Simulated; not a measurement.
# B on Hf(0001): change of the work function, part 2 of 4

How does B on the fcc site change the work function of Hf(0001) as the layer fills?

Plane-wave DFT, PBE, built-in PAW.

So far, work function, upper face (eV): step 2 (the clean slab) 4.33.

### 3. Adsorbate added, k-mesh 4×4×1, coverage 0.111 ML

System of this step: B/Hf(0001). The cell holds 37 atoms: 36 Hf and 1 B. Cell: a = 9.600 Å, b = 9.600 Å, c = 27.475 Å, α = 90.0°, β = 90.0°, γ = 60.0°. Vacuum lies along c.

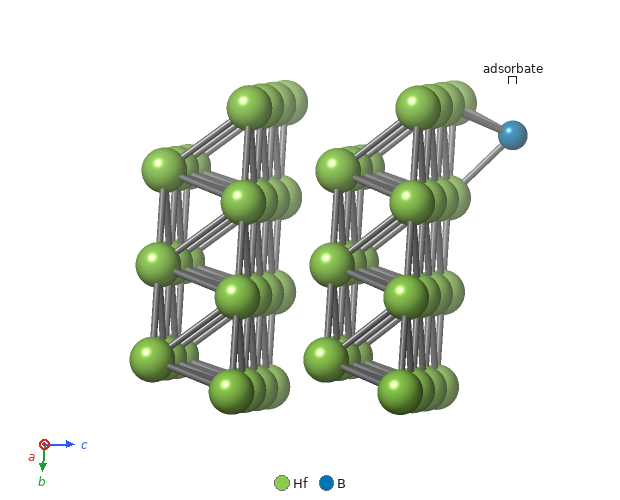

The cell of this step (hafnium green, boron blue). Some periodic images of atoms are drawn too.

The clean slab as it ended is repeated in the plane and the adsorbate is set on one face; the cell's size fixes the coverage, and the k-mesh shrinks with it to keep the sampling density about even. Adsorbate and upper layers relax, since the dipole depends on the height.

File input.yaml:

```yaml
crystal:
  lattice:
    - [9.6, 0.0, 0.0]
    - [4.8, 8.3138438763, 0.0]
    - [0.0, 0.0, 27.4746097439]
  atoms:
    - { symbol: Hf, position: [0.2222222222, 0.2222222222, 0.3275751715] }
    - { symbol: Hf, position: [0.0, 0.0, 0.4197038687] }
    - { symbol: Hf, position: [0.2222222222, 0.2222222222, 0.5157783203] }
    - { symbol: Hf, position: [0.0, 0.0, 0.6023822176] }
    - { symbol: Hf, position: [0.2222222222, 0.5555555556, 0.3275751715] }
    - { symbol: Hf, position: [0.0, 0.3333333333, 0.4197038687] }
    - { symbol: Hf, position: [0.2222222222, 0.5555555556, 0.5157783203] }
    - { symbol: Hf, position: [0.0, 0.3333333333, 0.6023822176] }
    - { symbol: Hf, position: [0.2222222222, 0.8888888889, 0.3275751715] }
    - { symbol: Hf, position: [0.0, 0.6666666667, 0.4197038687] }
    - { symbol: Hf, position: [0.2222222222, 0.8888888889, 0.5157783203] }
    - { symbol: Hf, position: [0.0, 0.6666666667, 0.6023822176] }
    - { symbol: Hf, position: [0.5555555556, 0.2222222222, 0.3275751715] }
    - { symbol: Hf, position: [0.3333333333, 0.0, 0.4197038687] }
    - { symbol: Hf, position: [0.5555555556, 0.2222222222, 0.5157783203] }
    - { symbol: Hf, position: [0.3333333333, 0.0, 0.6023822176] }
    - { symbol: Hf, position: [0.5555555556, 0.5555555556, 0.3275751715] }
    - { symbol: Hf, position: [0.3333333333, 0.3333333333, 0.4197038687] }
    - { symbol: Hf, position: [0.5555555556, 0.5555555556, 0.5157783203] }
    - { symbol: Hf, position: [0.3333333333, 0.3333333333, 0.6023822176] }
    - { symbol: Hf, position: [0.5555555556, 0.8888888889, 0.3275751715] }
    - { symbol: Hf, position: [0.3333333333, 0.6666666667, 0.4197038687] }
    - { symbol: Hf, position: [0.5555555556, 0.8888888889, 0.5157783203] }
    - { symbol: Hf, position: [0.3333333333, 0.6666666667, 0.6023822176] }
    - { symbol: Hf, position: [0.8888888889, 0.2222222222, 0.3275751715] }
    - { symbol: Hf, position: [0.6666666667, 0.0, 0.4197038687] }
    - { symbol: Hf, position: [0.8888888889, 0.2222222222, 0.5157783203] }
    - { symbol: Hf, position: [0.6666666667, 0.0, 0.6023822176] }
    - { symbol: Hf, position: [0.8888888889, 0.5555555556, 0.3275751715] }
    - { symbol: Hf, position: [0.6666666667, 0.3333333333, 0.4197038687] }
    - { symbol: Hf, position: [0.8888888889, 0.5555555556, 0.5157783203] }
    - { symbol: Hf, position: [0.6666666667, 0.3333333333, 0.6023822176] }
    - { symbol: Hf, position: [0.8888888889, 0.8888888889, 0.3275751715] }
    - { symbol: Hf, position: [0.6666666667, 0.6666666667, 0.4197038687] }
    - { symbol: Hf, position: [0.8888888889, 0.8888888889, 0.5157783203] }
    - { symbol: Hf, position: [0.6666666667, 0.6666666667, 0.6023822176] }
    - { symbol: B, position: [0.1111111111, 0.1111111111, 0.6724248285] }
kpoints:
  mp_grid: { grid: [4, 4, 1] }
hamiltonian:
  xc: pbe
scf:
  occupations: { method: fermi_dirac, width: 0.1 }
  convergence: { dr2_threshold: 1.0e-08 }
efield:
  axis: 3
  dipole_correction: true
  ramp_position: 0.97
  ramp_width: 0.06
relax:
  f_tol: 0.02
  max_steps: 60
  constraints:
    - { sites: [0, 1, 4, 5, 8, 9, 12, 13, 16, 17, 20, 21, 24, 25, 28, 29, 32, 33] }
output:
  write_potential: true
  write_density: true
  volumetric_format: npy
```

Command:

```sh
$ dft run input.yaml --threads 4 --pin off --max-ram 16384MiB --backend cpu --events-out ev --progress --plain --runs-dir out
```

Numbers of over 12 decimals in the logs are rounded to 6 here.

Output:

```text
[...]
Crystal: 37 atoms, lattice volume = 2192.828 Å³
Basis set: ecut = 420 eV, 42841 PW (Γ), exchange–correlation on 144×144×384 points (8 copies of the dense FFT grid, shifted against one another)
Bands: 564, of which v1, the nominal top of the filled ones, is band 470 counted from 1 (469 counted from 0)
Symmetry: 6 space group operations
[...]
k-points: 4 of 16 (time reversal used)
[...]
SCF iter   1: F=—  HF=-566106.259630 eV  |F-HF|=—  |Δ(HF+E_count)|=         —  Δρ=5.86e-3  dr2=1.61e1  ethr=1.77e-3  p=-0.190 e·Å  D=-1.57e-2 V/Å  ΔV_dip=0.43 eV  dr2_dipole=1.06e0  V_vac-E_F(+/−)=4.88/4.45 eV  ⟨swp⟩=6.0  Hψ=7310  notcnv=0  defer=41
[...]
SCF iter  12: F=-566105.826504 eV  HF=-566105.826504 eV  |F-HF|=1.15e-8  |Δ(HF+E_count)|=   2.33e-8  Δρ=1.80e-7  dr2=1.48e-9  ethr=1.06e-12  p=-0.143 e·Å  D=-1.18e-2 V/Å  ΔV_dip=0.32 eV  dr2_dipole=2.68e-11  V_vac-E_F(+/−)=4.70/4.37 eV  ⟨swp⟩=12.2  Hψ=20684  notcnv=0
SCF 1 converged in 12 iterations: F = -566105.826504 eV  dr2 = 1.48e-9
[...]
relax step   1: F+E_penalty+E_count = -566105.82650355 eV  Δ(F+E_penalty+E_count) = +0.000e0 eV  max|allowed force component| = 2.714e0 eV/Å  Δτ_max = 0.0000 Å  (12 SCF iters, accepted)
[...]
SCF iter  11: F=-566106.543930 eV  HF=-566106.543930 eV  |F-HF|=2.70e-8  |Δ(HF+E_count)|=   3.83e-8  Δρ=3.35e-7  dr2=4.75e-9  ethr=1.06e-12  p=-0.137 e·Å  D=-1.13e-2 V/Å  ΔV_dip=0.31 eV  dr2_dipole=2.34e-12  V_vac-E_F(+/−)=4.68/4.37 eV  ⟨swp⟩=13.5  Hψ=21375  notcnv=0
SCF 2 converged in 11 iterations: F = -566106.543930 eV  dr2 = 4.75e-9
[...]
relax step   2: F+E_penalty+E_count = -566106.54392996 eV  Δ(F+E_penalty+E_count) = -7.174e-1 eV  max|allowed force component| = 2.009e0 eV/Å  Δτ_max = 0.1950 Å  (11 SCF iters, accepted)
[...]
SCF iter  11: F=-566106.854653 eV  HF=-566106.854653 eV  |F-HF|=1.90e-8  |Δ(HF+E_count)|=   9.78e-9  Δρ=2.43e-7  dr2=2.25e-9  ethr=1.06e-12  p=-0.122 e·Å  D=-1.01e-2 V/Å  ΔV_dip=0.28 eV  dr2_dipole=8.71e-11  V_vac-E_F(+/−)=4.65/4.37 eV  ⟨swp⟩=15.0  Hψ=21741  notcnv=0
SCF 3 converged in 11 iterations: F = -566106.854653 eV  dr2 = 2.25e-9
relax step   3: F+E_penalty+E_count = -566106.85465326 eV  Δ(F+E_penalty+E_count) = -3.107e-1 eV  max|allowed force component| = 6.572e-1 eV/Å  Δτ_max = 0.1992 Å  (11 SCF iters, accepted)
[...]
relax step   4: F+E_penalty+E_count = -566106.97147706 eV  Δ(F+E_penalty+E_count) = -1.168e-1 eV  max|allowed force component| = 2.182e-1 eV/Å  Δτ_max = 0.1949 Å  (11 SCF iters, accepted)
[...]
relax step   5: F+E_penalty+E_count = -566106.98148513 eV  Δ(F+E_penalty+E_count) = -1.001e-2 eV  max|allowed force component| = 4.533e-2 eV/Å  Δτ_max = 0.0905 Å  (10 SCF iters, accepted)
SCF iter   1: F=—  HF=-566106.983007 eV  |F-HF|=—  |Δ(HF+E_count)|=         —  Δρ=2.62e-4  dr2=1.12e-2  ethr=3.36e-6  p=-0.100 e·Å  D=-8.24e-3 V/Å  ΔV_dip=0.23 eV  dr2_dipole=1.33e-4  V_vac-E_F(+/−)=4.60/4.38 eV  ⟨swp⟩=4.0  Hψ=4053  notcnv=0  defer=63
[...]
SCF iter   8: F=-566106.982478 eV  HF=-566106.982478 eV  |F-HF|=3.99e-8  |Δ(HF+E_count)|=   7.64e-8  Δρ=4.37e-7  dr2=4.54e-9  ethr=1.06e-12  p=-0.101 e·Å  D=-8.35e-3 V/Å  ΔV_dip=0.23 eV  dr2_dipole=5.68e-12  V_vac-E_F(+/−)=4.61/4.38 eV  ⟨swp⟩=13.0  Hψ=21694  notcnv=0
SCF 6 converged in 8 iterations: F = -566106.982478 eV  dr2 = 4.54e-9
relax step   6: F+E_penalty+E_count = -566106.98247763 eV  Δ(F+E_penalty+E_count) = -9.925e-4 eV  max|allowed force component| = 7.772e-3 eV/Å  Δτ_max = 0.0085 Å  (8 SCF iters, accepted)
NSCF: frozen V_eff on 4 k-points
[...]
SCF converged after 8 iterations
Free energy (F): -566106.982478 eV
[...]
Internal energy: -566105.250450 eV  (E = F + TS)
E sigma→0 (E₀):  -566106.116464 eV
Entropy (-TS):   -1.732027 eV (-46.812 meV/atom)
Fermi energy:    4.600369 eV
Dipole field:    D = -0.008355 V/Å  (p = -0.101245 e·Å, saw-weighted, corrected)
Work function:   Φ+ = 4.6064 eV   Φ− = 4.3768 eV
[...]
--- Forces (eV/Å), atoms counted from 1 ---
  atom   1  Hf    -0.00239814    -0.00138457     0.65045419
  atom   2  Hf     0.00267024     0.00154167    -0.61020569
  atom   3  Hf    -0.00111546    -0.00064401    -0.00064117
  atom   4  Hf     0.00033863     0.00019551    -0.00689449
  atom   5  Hf    -0.01719271     0.00992621     0.67303365
  atom   6  Hf    -0.00000000    -0.00308333    -0.61020569
  atom   7  Hf    -0.00169306     0.00097749    -0.00071781
  atom   8  Hf    -0.00000000    -0.00039101    -0.00689449
  atom   9  Hf     0.00000000     0.00276914     0.65045419
  atom  10  Hf     0.02336265    -0.01348843    -0.73569802
  atom  11  Hf     0.00000000     0.00128802    -0.00064117
  atom  12  Hf    -0.00673108     0.00388619     0.00162608
  atom  13  Hf     0.00000000    -0.01985243     0.67303365
  atom  14  Hf    -0.00267024     0.00154167    -0.61020569
  atom  15  Hf    -0.00000000    -0.00195497    -0.00071781
  atom  16  Hf    -0.00033863     0.00019551    -0.00689449
  atom  17  Hf     0.01719271     0.00992621     0.67303365
  atom  18  Hf    -0.00330197    -0.00190639    -0.61413673
  atom  19  Hf     0.00169306     0.00097749    -0.00071781
  atom  20  Hf     0.00202368     0.00116837     0.00179471
  atom  21  Hf    -0.00106593     0.00061542     0.63641335
  atom  22  Hf    -0.00000000     0.00381279    -0.61413673
  atom  23  Hf    -0.00537708     0.00310446     0.00246655
  atom  24  Hf    -0.00000000    -0.00233675     0.00179471
  atom  25  Hf     0.00239814    -0.00138457     0.65045419
  atom  26  Hf    -0.00000000     0.02697686    -0.73569802
  atom  27  Hf     0.00111546    -0.00064401    -0.00064117
  atom  28  Hf    -0.00000000    -0.00777238     0.00162608
  atom  29  Hf     0.00000000    -0.00123083     0.63641335
  atom  30  Hf     0.00330197    -0.00190639    -0.61413673
  atom  31  Hf    -0.00000000    -0.00620892     0.00246655
  atom  32  Hf    -0.00202368     0.00116837     0.00179471
  atom  33  Hf     0.00106593     0.00061542     0.63641335
  atom  34  Hf    -0.02336265    -0.01348843    -0.73569802
  atom  35  Hf     0.00537708     0.00310446     0.00246655
  atom  36  Hf     0.00673108     0.00388619     0.00162608
  atom  37  B     -0.00000000     0.00000000     0.00751706
  max |Σ_I F_I| component: 9.03e-7 eV/Å
--- Band table (eV) ---
  k-point 0: bands = [... 466 lower, 4.5770, 4.5770, 4.5900, 4.6167, 4.6167, 4.6838, 4.6956, 4.7084, ... 90 higher]
  k-point 1: bands = [... 466 lower, 4.5123, 4.5175, 4.5809, 4.5852, 4.6151, 4.6362, 4.6854, 4.7313, ... 90 higher]
  k-point 2: bands = [... 466 lower, 4.4731, 4.5101, 4.5365, 4.5946, 4.6255, 4.6474, 4.7845, 4.8050, ... 90 higher]
  k-point 3: bands = [... 466 lower, 4.4868, 4.5455, 4.5554, 4.5668, 4.6568, 4.7075, 4.7238, 4.7506, ... 90 higher]
--- Relaxed structure (6 steps of the walk, 6 accepted, 0 SCFs on fresh bases) ---
  F+E_penalty+E_count = -566106.98247763 eV   max|allowed force component| = 7.772e-3 eV/Å
  atoms:
    - { symbol: Hf, position: [0.222222, 0.222222, 0.3275751715] }
    - { symbol: Hf, position: [1.1111101403313754e-11, 1.1111101403313758e-11, 0.419704] }
    - { symbol: Hf, position: [0.223778, 0.223778, 0.516113] }
    - { symbol: Hf, position: [-0.00354071, -0.00354071, 0.603622] }
    - { symbol: Hf, position: [0.222222, 0.555556, 0.3275751715] }
    - { symbol: Hf, position: [1.1111112030448567e-11, 0.333333, 0.419704] }
    - { symbol: Hf, position: [0.222590, 0.555371, 0.516486] }
    - { symbol: Hf, position: [-0.00354071, 0.340415, 0.603622] }
    - { symbol: Hf, position: [0.222222, 0.888889, 0.3275751715] }
    - { symbol: Hf, position: [-2.2222224060897133e-11, 0.666667, 0.419704] }
    - { symbol: Hf, position: [0.223778, 0.885778, 0.516113] }
    - { symbol: Hf, position: [-0.00133729, 0.667335, 0.602217] }
    - { symbol: Hf, position: [0.555556, 0.222222, 0.3275751715] }
    - { symbol: Hf, position: [0.333333, 1.1111101403313758e-11, 0.419704] }
    - { symbol: Hf, position: [0.555371, 0.222590, 0.516486] }
    - { symbol: Hf, position: [0.340415, -0.00354071, 0.603622] }
    - { symbol: Hf, position: [0.555556, 0.555556, 0.3275751715] }
    - { symbol: Hf, position: [0.333333, 0.333333, 0.419704] }
    - { symbol: Hf, position: [0.555371, 0.555371, 0.516486] }
    - { symbol: Hf, position: [0.333458, 0.333458, 0.604456] }
    - { symbol: Hf, position: [0.555556, 0.888889, 0.3275751715] }
    - { symbol: Hf, position: [0.333333, 0.666667, 0.419704] }
    - { symbol: Hf, position: [0.557517, 0.887908, 0.514197] }
    - { symbol: Hf, position: [0.333458, 0.666418, 0.604456] }
    - { symbol: Hf, position: [0.888889, 0.222222, 0.3275751715] }
    - { symbol: Hf, position: [0.666667, -2.2222234688031943e-11, 0.419704] }
    - { symbol: Hf, position: [0.885778, 0.223778, 0.516113] }
    - { symbol: Hf, position: [0.667335, -0.00133729, 0.602217] }
    - { symbol: Hf, position: [0.888889, 0.555556, 0.3275751715] }
    - { symbol: Hf, position: [0.666667, 0.333333, 0.419704] }
    - { symbol: Hf, position: [0.887908, 0.557517, 0.514197] }
    - { symbol: Hf, position: [0.666418, 0.333458, 0.604456] }
    - { symbol: Hf, position: [0.888889, 0.888889, 0.3275751715] }
    - { symbol: Hf, position: [0.666667, 0.666667, 0.419704] }
    - { symbol: Hf, position: [0.887908, 0.887908, 0.514197] }
    - { symbol: Hf, position: [0.667335, 0.667335, 0.602217] }
    - { symbol: B, position: [0.111111, 0.111111, 0.647985] }
```

The job ended after 33 min (4 threads of Arm Neoverse V1, shared host; peak memory 10 GiB).

Relaxation path:

| step | energy less that of the first step (eV) | largest force component (eV/Å) |
| --- | --- | --- |
| 1 | 0.0000 | 2.7139 |
| 2 | -0.7174 | 2.0095 |
| 3 | -1.0281 | 0.6572 |
| 4 | -1.1450 | 0.2182 |
| 5 | -1.1550 | 0.0453 |
| 6 | -1.1560 | 0.0078 |

The run keeps the 6 symmetry operations that it works with, so distortions that break them were not tested.

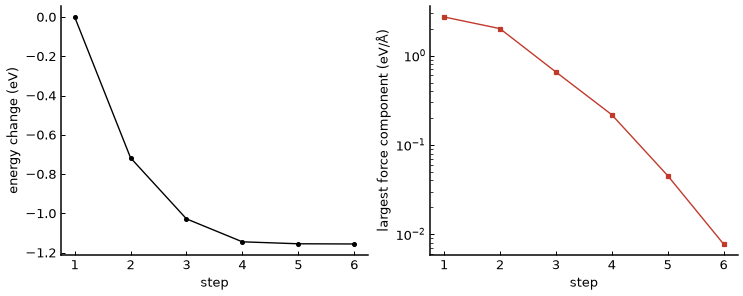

Energy and largest force along the relaxation.

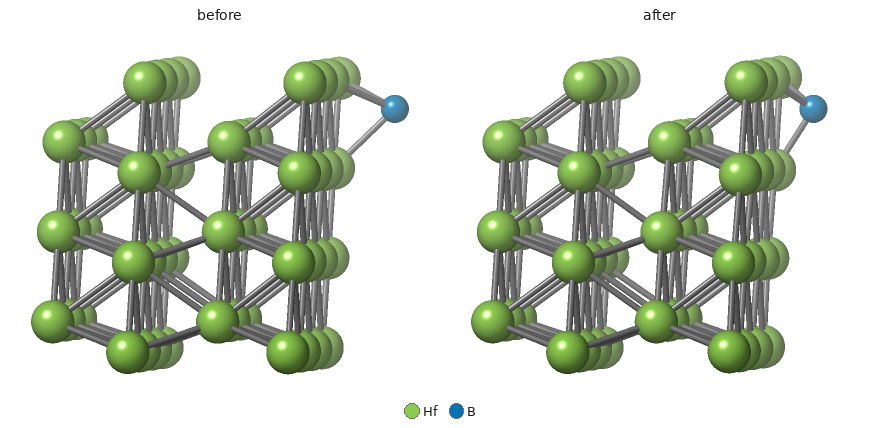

Before and after, at one scale.

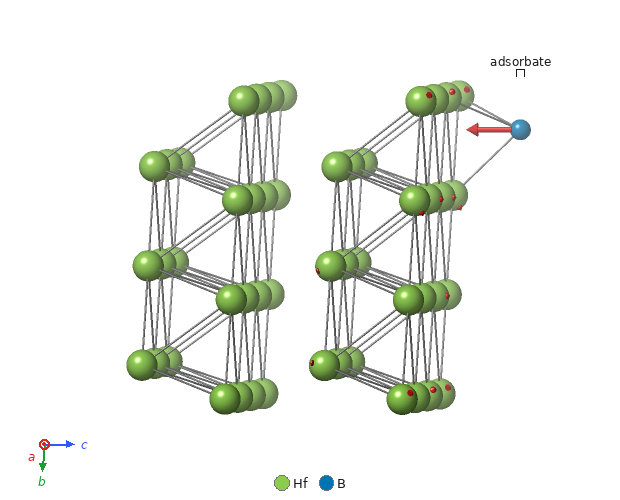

Displacements in the relaxation, exaggerated; the longest in the cell stands for 0.67 Å. Some periodic images of atoms are drawn too.

The atoms that moved most (Å):

| atom | dx | dy | dz | length |
| --- | --- | --- | --- | --- |
| B37 | 0.000 | 0.000 | -0.671 | 0.671 |
| Hf4 | -0.051 | -0.029 | 0.034 | 0.068 |
| Hf16 | 0.051 | -0.029 | 0.034 | 0.068 |
| Hf8 | 0.000 | 0.059 | 0.034 | 0.068 |
| Hf32 | -0.002 | 0.001 | 0.057 | 0.057 |
| Hf24 | 0.000 | -0.002 | 0.057 | 0.057 |
| Hf20 | 0.002 | 0.001 | 0.057 | 0.057 |
| Hf31 | 0.000 | 0.016 | -0.043 | 0.046 |

Final coordinates:

```xyz
37
Lattice="9.6000 0.0000 0.0000 4.8000 8.3138 0.0000 0.0000 0.0000 27.4746" Properties=species:S:1:pos:R:3
Hf    3.2000    1.8475    9.0000
Hf    0.0000    0.0000   11.5312
Hf    3.2224    1.8605   14.1800
Hf   -0.0510   -0.0294   16.5843
Hf    4.8000    4.6188    9.0000
Hf    1.6000    2.7713   11.5312
Hf    4.8027    4.6173   14.1902
Hf    1.6000    2.8302   16.5843
Hf    6.4000    7.3901    9.0000
Hf    3.2000    5.5426   11.5312
Hf    6.4000    7.3642   14.1800
Hf    3.1904    5.5481   16.5457
Hf    6.4000    1.8475    9.0000
Hf    3.2000    0.0000   11.5312
Hf    6.4000    1.8506   14.1902
Hf    3.2510   -0.0294   16.5843
Hf    8.0000    4.6188    9.0000
Hf    4.8000    2.7713   11.5312
Hf    7.9973    4.6173   14.1902
Hf    4.8018    2.7723   16.6072
Hf    9.6000    7.3901    9.0000
Hf    6.4000    5.5426   11.5312
Hf    9.6141    7.3819   14.1274
Hf    6.4000    5.5405   16.6072
Hf    9.6000    1.8475    9.0000
Hf    6.4000    0.0000   11.5312
Hf    9.5776    1.8605   14.1800
Hf    6.4000   -0.0111   16.5457
Hf   11.2000    4.6188    9.0000
Hf    8.0000    2.7713   11.5312
Hf   11.2000    4.6351   14.1274
Hf    7.9982    2.7723   16.6072
Hf   12.8000    7.3901    9.0000
Hf    9.6000    5.5426   11.5312
Hf   12.7859    7.3819   14.1274
Hf    9.6096    5.5481   16.5457
B     1.6000    0.9238   17.8031
```

Numbers from this step:

- energy at zero smearing: -566106.1165 eV
- work function, upper face: 4.606 eV
- work function, lower face: 4.377 eV
- dipole along the normal: -0.1012 e·Å
- step between the vacuum levels: 0.2295 eV

Running mean over 2.5312 Å of the planar mean; the ramp of the sawtooth is left out. Electron's electrostatic potential energy less the Fermi level against z:

| z (Å) | electron's electrostatic potential energy less the Fermi level (eV) |
| --- | --- |
| 4 | 4.37 |
| 5 | 4.35 |
| 6 | 4.12 |
| 7 | 2.31 |
| 8 | -4.05 |
| 9 | -7.41 |
| 10 | -7.30 |
| 11 | -7.26 |
| 12 | -7.09 |
| 13 | -6.72 |
| 14 | -7.23 |
| 15 | -7.88 |
| 16 | -7.80 |
| 17 | -6.99 |
| 18 | -1.30 |
| 19 | 3.48 |
| 20 | 4.49 |
| 21 | 4.60 |
| 22 | 4.61 |
| 23 | 4.61 |
| 24 | 4.61 |

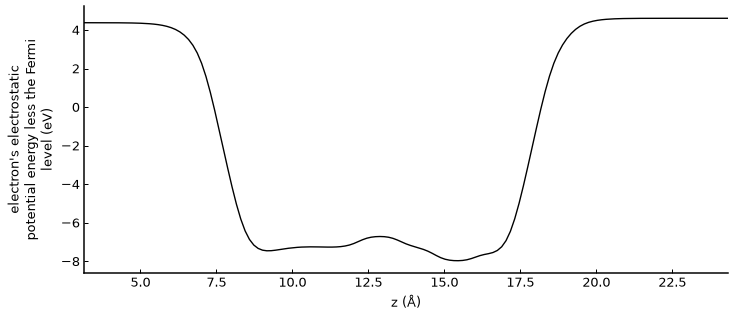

Electron's electrostatic potential energy less the Fermi level against z.

The relaxation took 6 steps and lowered the energy by 1.2 eV; the largest force on the free atoms ends at 0.0078 eV/Å.

The covered face has 4.61 eV, +0.27 eV against the clean one; the bare back face has moved by -0.00 eV, a measure of how thin the slab is.

(Part 2 of 4 ends here.)

[Logs are printed without paths, hosts, clocks, repeated set-up lines and the standing remarks that a program may print on its own settings, such as how far it seeks lower states.]

[Hosts, paths, dates, database ids (printed as entryN), source tags and the programs' standing remarks are cut or masked in the printed files.]

[Maps of the electrostatic potential energy from the program leave out the sawtooth potential of an applied field or a dipole correction, so their vacuum need not be flat; planar profiles and work functions include it.]
